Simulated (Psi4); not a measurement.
# [AuCl2]− (SMILES [Cl][Au-][Cl]) at CEPA(1)/def2-SVP (density fitting, core potential)

Aim: the energy difference between two shapes of [AuCl2]− at CEPA(1)/def2-SVP (density fitting, core potential), from 2 runs. 

Program for the calculation: Psi4 1.11.

7 further runs of the same task are left out: 1 that didn't finish, 6 set aside as unsound or not needed.

## (1) The molecule

The species is [AuCl2]− (3 atoms), meant as a singlet with charge -1. SMILES: `[Cl][Au-][Cl]`. The shape comes from GFN2-xTB, which is rough for such elements, and wasn't checked as a minimum.

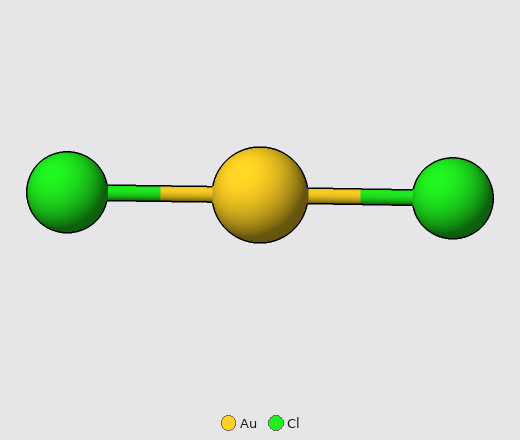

The structure, seen from a chosen angle (gold amber, chlorine green).

## (2) The energy at CEPA(1)/def2-SVP (density fitting, core potential)

File aucl2.dat:

```
memory 1.6 GB

molecule {
  -1 1
  Au     0.00383614     0.00221098     0.00030236
  Cl    -0.03397728    -0.04132831     4.29487505
  Cl     0.03014113     0.03909843    -4.29517741
  units bohr
}

set globals {
  basis def2-SVP
  scf_type df
  num_frozen_docc 10
}

E, wfn = energy('cepa(1)', return_wfn=True)
```

Started as:

```bash
$ psi4 -i aucl2.dat -o aucl2.out -n 1
```

aucl2.out, shortened:

```text
[...]
    !!!  WARNING: ECP capability is in beta. Please check occupations closely.  !!!
[...]
  Running in cs symmetry.
[...]
  Nuclear repulsion =  184.036726383853761
[...]
  Multiplicity = 1
[...]
  Nalpha       = 27
  Nbeta        = 27
[...]
    Number of basis functions: 68
[...]
   @DF-RHF iter   1: -1053.56461109782572   -6.84159e-01   6.11344e-03 ADIIS/DIIS
[...]
   @DF-RHF iter  12: -1053.65278505121364   -2.04636e-12   5.70229e-09 DIIS
[...]
    Orbital Energies [Eh]
    ---------------------
    Doubly Occupied:
       1Ap  -104.552705     2Ap  -104.552626     3Ap   -10.314033
       4Ap   -10.313988     5Ap    -7.788723     6Ap    -7.788681
       7Ap    -7.786868     1App   -7.786868     8Ap    -7.786827
       2App   -7.786827     9Ap    -4.537072    10Ap    -2.581300
      11Ap    -2.566849     3App   -2.566849    12Ap    -0.846423
      13Ap    -0.830710    14Ap    -0.374495    15Ap    -0.342285
       4App   -0.342285    16Ap    -0.286223     5App   -0.286223
      17Ap    -0.251116    18Ap    -0.246800     6App   -0.246800
      19Ap    -0.200487     7App   -0.193801    20Ap    -0.193801
[...]
  @DF-RHF Final Energy: -1053.65278505121364
   => Energetics <=
    Nuclear Repulsion Energy =            184.0367263838537610
    One-Electron Energy =               -1888.6756923785114850
    Two-Electron Energy =                 650.9861809434440829
    Total Energy =                      -1053.6527850512134137
[...]
 Multipole Moments:
 ------------------------------------------------------------------------------------
     Multipole            Electronic (a.u.)      Nuclear  (a.u.)        Total (a.u.)
 ------------------------------------------------------------------------------------
 L = 1.  Multiply by 2.5417464519 to convert [e a0] to [Debye]
 Dipole X            :         -0.1378587            0.1336712           -0.0041875
 Dipole Y            :          0.0099027           -0.0091218            0.0007809
 Dipole Z            :          0.0000000            0.0000000            0.0000000
 Magnitude           :                                                    0.0042597
[...]
      * SCS-MP2 total energy:                -1054.237437039348
[...]
      * MP2 total energy:                    -1054.288776738158
[...]
```

It took 3.3 s on 1 thread of AMD EPYC 9B45 (Zen 5), shared host; peak memory 0.24 GiB.

## (3) The distorted shape

File calc.py:

```python
import psi4

psi4.set_memory(1600000000)
psi4.set_num_threads(1)
psi4.set_output_file('aucl2.out', False)

mol = psi4.geometry("""
-1 1
Au     0.011635     0.014377     0.002499
Cl    -0.037631    -0.060871     2.258200
Cl     0.012998     0.028884    -2.285705
""")

psi4.set_options({
    'basis': 'def2-SVP',
    'scf_type': 'df',
    'num_frozen_docc': 10,
})

E = psi4.energy('cepa(1)')
print(f'cepa(1) energy: {E:.10f} Eh')
```

Started as:

```bash
$ python calc.py
```

aucl2.out, shortened:

```text
[...]
    !!!  WARNING: ECP capability is in beta. Please check occupations closely.  !!!
[...]
  Running in cs symmetry.
[...]
  Nuclear repulsion =  184.058554479140014
[...]
  Multiplicity = 1
[...]
  Nalpha       = 27
  Nbeta        = 27
[...]
    Number of basis functions: 68
[...]
   @DF-RHF iter   1: -1053.56223012174542   -6.76807e-01   6.15821e-03 DIIS/ADIIS
[...]
   @DF-RHF iter  12: -1053.65258564601618    0.00000e+00   3.63052e-09 DIIS
[...]
    Orbital Energies [Eh]
    ---------------------
    Doubly Occupied:
       1Ap  -104.554071     2Ap  -104.551238     3Ap   -10.315603
       4Ap   -10.312408     5Ap    -7.790317     6Ap    -7.788411
       1App   -7.788411     7Ap    -7.787078     8Ap    -7.785273
       2App   -7.785273     9Ap    -4.537097    10Ap    -2.581347
      11Ap    -2.566872     3App   -2.566870    12Ap    -0.846801
      13Ap    -0.830378    14Ap    -0.374606    15Ap    -0.342460
       4App   -0.342408    16Ap    -0.286274     5App   -0.286274
      17Ap    -0.251012    18Ap    -0.246745     6App   -0.246712
      19Ap    -0.200472     7App   -0.193780    20Ap    -0.193727
[...]
  @DF-RHF Final Energy: -1053.65258564601618
   => Energetics <=
    Nuclear Repulsion Energy =            184.0585544791400139
    One-Electron Energy =               -1888.7184465489183367
    Two-Electron Energy =                 651.0073064237620883
    Total Energy =                      -1053.6525856460161776
[...]
 Multipole Moments:
 ------------------------------------------------------------------------------------
     Multipole            Electronic (a.u.)      Nuclear  (a.u.)        Total (a.u.)
 ------------------------------------------------------------------------------------
 L = 1.  Multiply by 2.5417464519 to convert [e a0] to [Debye]
 Dipole X            :         -1.5153131            1.4700463           -0.0452667
 Dipole Y            :         -0.6749256            0.6176688           -0.0572568
 Dipole Z            :          0.0000000            0.0000000            0.0000000
 Magnitude           :                                                    0.0729892
[...]
      * SCS-MP2 total energy:                -1054.237251592584
[...]
      * MP2 total energy:                    -1054.288596554373
[...]
```

On the terminal:

```text
cepa(1) energy: -1054.2866514669 Eh
```

Wall time 3.3 s (1 thread of AMD EPYC 9B45 (Zen 5), shared host); peak memory 0.24 GiB.

## (4) Outcome

Level: CEPA(1)/def2-SVP (density fitting, core potential), 10 core orbitals frozen.

| quantity | value |
| --- | --- |
| first shape: total energy | -1054.28684 Eh |
| first shape: HOMO energy (Hartree–Fock orbitals) | -5.27 eV |
| first shape: LUMO energy (Hartree–Fock orbitals) | 7.40 eV |
| first shape: HOMO–LUMO gap (to an unbound level, set by the basis) | 12.67 eV |
| first shape: correlation energy (10 core orbitals frozen) | -634.1 mEh |
| distorted shape: total energy | -1054.28665 Eh |
| distorted shape: HOMO energy (Hartree–Fock orbitals) | -5.27 eV |
| distorted shape: LUMO energy (Hartree–Fock orbitals) | 7.39 eV |
| distorted shape: HOMO–LUMO gap (to an unbound level, set by the basis) | 12.66 eV |
| distorted shape: correlation energy (10 core orbitals frozen) | -634.1 mEh |
| energy change with the atoms displaced | 0.005 eV |

**Reading.** With the atoms displaced the energy rises by 0.01 eV (0.1 kcal/mol). The first shape isn't relaxed at this level, so the change isn't measured from a minimum.
